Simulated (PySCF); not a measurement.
## Run report: C₂H₄ClNSi, excited-state calculation

- system: C₂H₄ClNSi
- method: TDDFT PBE/def2-SVPD, vertical, gas phase, core orbitals frozen in the response (PySCF 2.14.0)

The geometry comes from this level: GFN2-xTB. It belongs to a series of runs on one base structure; here: PBE/def2-SVPD; 1 states; grid level 3; level_shift 0.2.

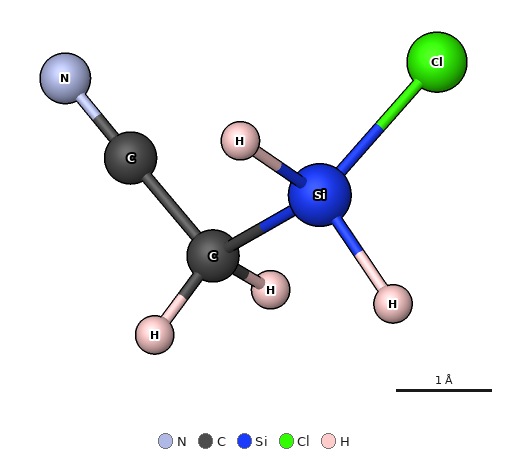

The structure as given in the input (ball-and-stick view, seen at a tilt). Bond lengths as drawn: Cl–Si 2.01 Å, C–C 1.43 Å, C–H 1.09 Å, C–N 1.14 Å, C–Si 1.92 Å and H–Si 1.46 Å.

### Input
```
{"job": {"kind": "uv", "xc": "PBE", "basis": "def2-SVPD", "nstates": 1, "ntriplets": 0, "tda": false, "grid": 3, "scf": {"level_shift": 0.2}}, "charge": 0, "multiplicity": 1}
N     -1.510998     2.126945     0.640712
C     -1.207109     1.089083     0.267882
C     -0.799963    -0.205008    -0.186531
Si     1.085118    -0.476171     0.077422
Cl     2.087322     0.810520    -1.091004
H     -1.370261    -0.956653     0.361376
H     -1.054739    -0.293520    -1.245110
H      1.373587    -1.849085    -0.328824
H      1.410604    -0.240117     1.478897
```

The first line tells a small driver script what to run in PySCF; the rest is the geometry in Å.

Run on 1 CPU thread, shared host.

Run as:
```bash
OMP_NUM_THREADS=1 python <driver script> task.json out
```

### The program's output
```
final grid: 119432 points
cycle   1  E = -882.1757926396  dE =  4.590e-01  |g| = 5.604e-01  |ddm| = 3.789e+00
cycle   2  E = -882.0468528695  dE =  1.289e-01  |g| = 9.955e-01  |ddm| = 1.903e+00
cycle   3  E = -882.2382802422  dE = -1.914e-01  |g| = 3.078e-01  |ddm| = 8.064e-01
cycle   4  E = -882.2619028111  dE = -2.362e-02  |g| = 9.895e-02  |ddm| = 3.479e-01
cycle   5  E = -882.2645393565  dE = -2.637e-03  |g| = 1.774e-02  |ddm| = 1.060e-01
cycle   6  E = -882.2646502977  dE = -1.109e-04  |g| = 4.476e-03  |ddm| = 2.601e-02
cycle   7  E = -882.2646588352  dE = -8.537e-06  |g| = 1.021e-03  |ddm| = 8.878e-03
cycle   8  E = -882.2646594426  dE = -6.074e-07  |g| = 4.306e-04  |ddm| = 3.054e-03
cycle   9  E = -882.2646595220  dE = -7.941e-08  |g| = 1.891e-04  |ddm| = 1.090e-03
cycle  10  E = -882.2646595343  dE = -1.233e-08  |g| = 8.575e-05  |ddm| = 4.086e-04
cycle  11  E = -882.2646595367  dE = -2.351e-09  |g| = 3.457e-05  |ddm| = 1.329e-04
cycle  12  E = -882.2646595371  dE = -4.115e-10  |g| = 1.532e-05  |ddm| = 5.881e-05
level shift removed, Fock matrix diagonalised once more
converged SCF energy = -882.2646595371

Static polarisability (au): isotropic 67.607, principal 56.933 67.669 78.220

Singlet excitations
state   eV       nm        f      main configurations
  1   6.6423    186.7   0.00212   H->L 0.99
```

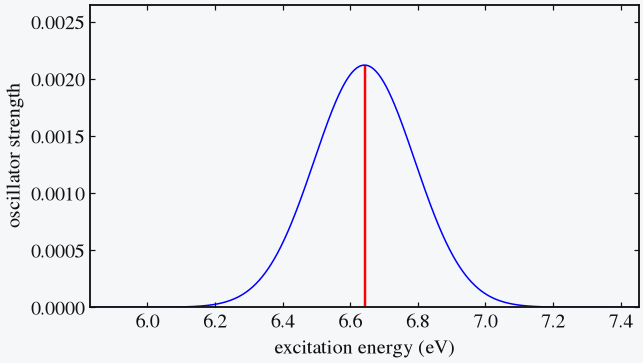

Computed excitations as sticks (degenerate states added up, dark ones marked on the axis), with a Gaussian envelope of 0.35 eV full width at half maximum, scaled to the tallest. Of the 1 states the lowest lies at 6.64 eV (f = 0.002); the strongest line is at 6.64 eV, or 187 nm (f = 0.002).

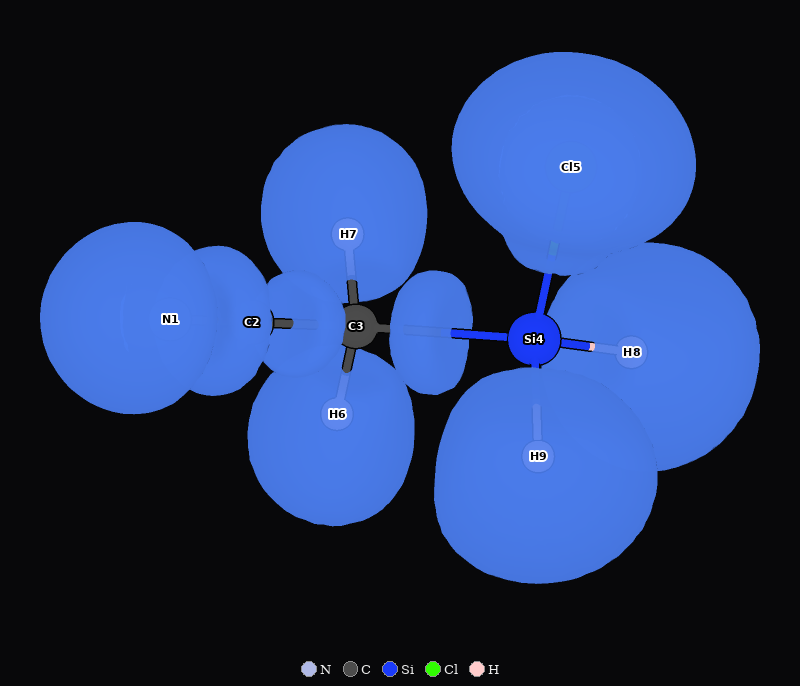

Isosurface of the electron localisation function at 0.8 (blue), seen from the side. Core shells and regions of very low density are left out. Profiles from the grid: C–N (1.14 Å): the ELF peaks at about 0.85 between the atoms (a multiple bond by its length, whose ELF region spreads away from the axis). C–C (1.43 Å): the ELF peaks at about 0.95 between the atoms, which marks a covalent bond.

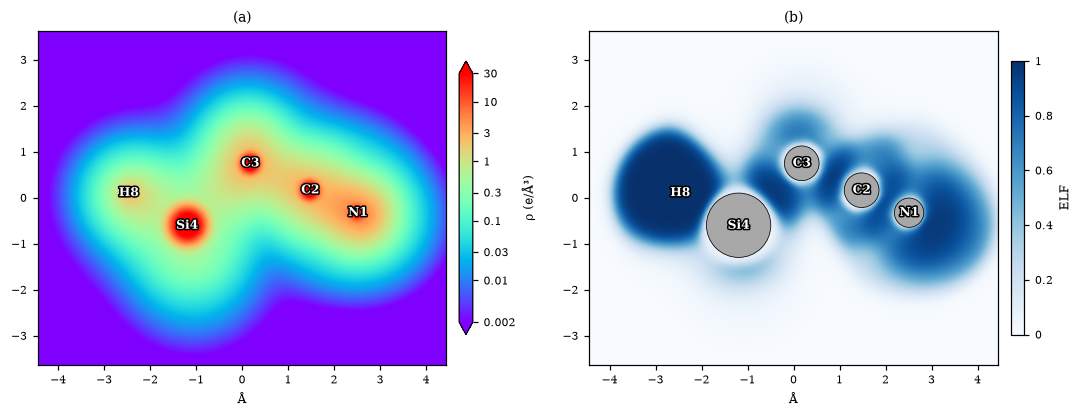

(a) total electron density; (b) ELF on the plane of atoms C3, Si4 and H8. Grey discs, where drawn, cover atomic cores. Atoms in the plane: N, C, Si and H. C–C (1.43 Å): ρ at the midpoint is about 1.8 e/Å³; the ELF peaks at about 0.95 between the atoms, as expected for localised, shared-pair bonding.

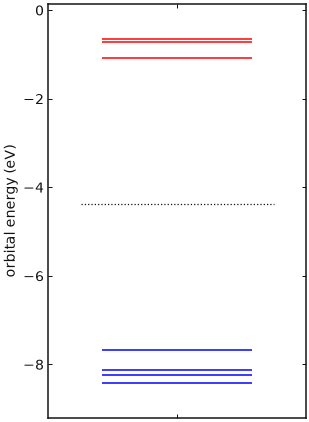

Orbital energies near the frontier; the dotted line parts filled from empty levels, and levels within 0.02 eV of each other stand side by side. Highest filled −7.67 eV, lowest empty −1.09 eV, 6.58 eV apart.

### Results in brief

```tsv
quantity	value
outcome	converged
total energy	−882.264660 hartree
HOMO	−7.67 eV
LUMO	−1.09 eV
dipole moment	4.19 D
mean polarisability	67.61 a.u.
lowest excitation	6.64 eV
wall time	19 s
peak memory	0.5 GiB
```

Settings chosen away from the usual ones: PBE/def2-SVPD; 1 states; grid level 3; level_shift 0.2.

Hardware used: one thread of Arm Neoverse V1. The machine was shared with other jobs.
